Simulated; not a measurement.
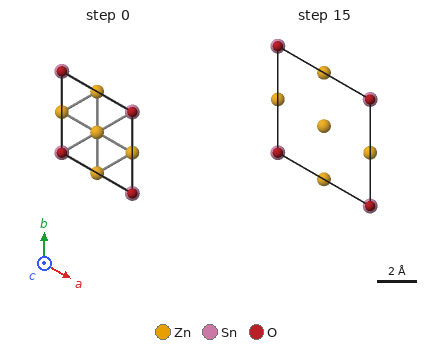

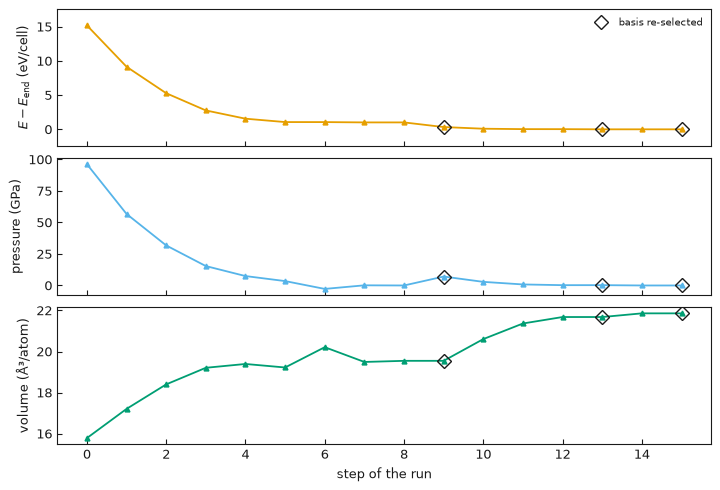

First and last geometry of a relaxation of solid Zn3SnO (a generated structure, set up in P6/mmm) (coarse preliminary run), with the history of the run. Style: ball-and-stick. Shown: the cell of the calculation, along the c axis.

The calculation used an electronic-structure code, DFT PBE, scalar-relativistic, plane waves, PAW.

The input:
```yaml
crystal:
  lattice:
    - [4.2025734, 0.0, 0.0]
    - [-2.1012867, 3.63953532, 0.0]
    - [0.0, 0.0, 5.16032192]
  atoms:
    - { symbol: Zn, position: [0.5, 0.0, 0.5] }
    - { symbol: Zn, position: [0.0, 0.5, 0.5] }
    - { symbol: Zn, position: [0.5, 0.5, 0.5] }
    - { symbol: Sn, position: [0.0, 0.0, 0.5] }
    - { symbol: O, position: [0.0, 0.0, 0.0] }
basis:
  ecutwfc: 420
kpoints:
  mp_grid: { grid: [6, 6, 4] }
hamiltonian:
  xc: pbe
scf:
  occupations: { method: gaussian, width: 0.1 }
  lower_state_search: "off"
output:
  forces: true
  stress: true
  eigenvalues: true
relax:
  adjacent_minimum: "off"
  f_tol: 0.04
  max_steps: 70
  cell: { stress_tol: 0.4 }
```

Command:
```bash
dft run input.yaml --threads 1 --pin off --max-ram 2560MiB --backend cpu --events-out ev --progress --plain --runs-dir out
```

**Read the history and describe the run.**

It converged. The atoms keep their places relative to the cell (all moves are under 0.005 Å). The drawn cell changes as follows: a = b 4.203 → 5.500 Å (+30.9 %), c 5.160 → 4.171 Å (−19.2 %); the volume changes by +38.5 %. Some distances before and after: Zn1–Zn2 2.101 → 2.750 Å, Zn1–Sn4 2.101 → 2.750 Å, Sn4–O5 2.580 → 2.086 Å. Near contacts open: Zn1–Sn4 (2.10 → 2.75 Å), Zn1–Zn2 (2.10 → 2.75 Å), Zn1–Zn3 (2.10 → 2.75 Å), Zn2–Sn4 (2.10 → 2.75 Å). The space group stays P6/mmm (No. 191). Over 12 accepted moves (15 points after the start) the energy falls by 15.197 eV per cell of the calculation. All forces vanish by symmetry, so only the cell relaxes. The pressure goes from 96.25 to 0.00 GPa. The SCF was repeated 3 times at an unchanged geometry on a basis and grid sized afresh for the cell, which shifted the energy by 0.677 eV per cell of the calculation at most. Cost: 2.6 min on 1 thread of AMD EPYC (Zen 3), on a shared host, peak memory 0.44 GiB.
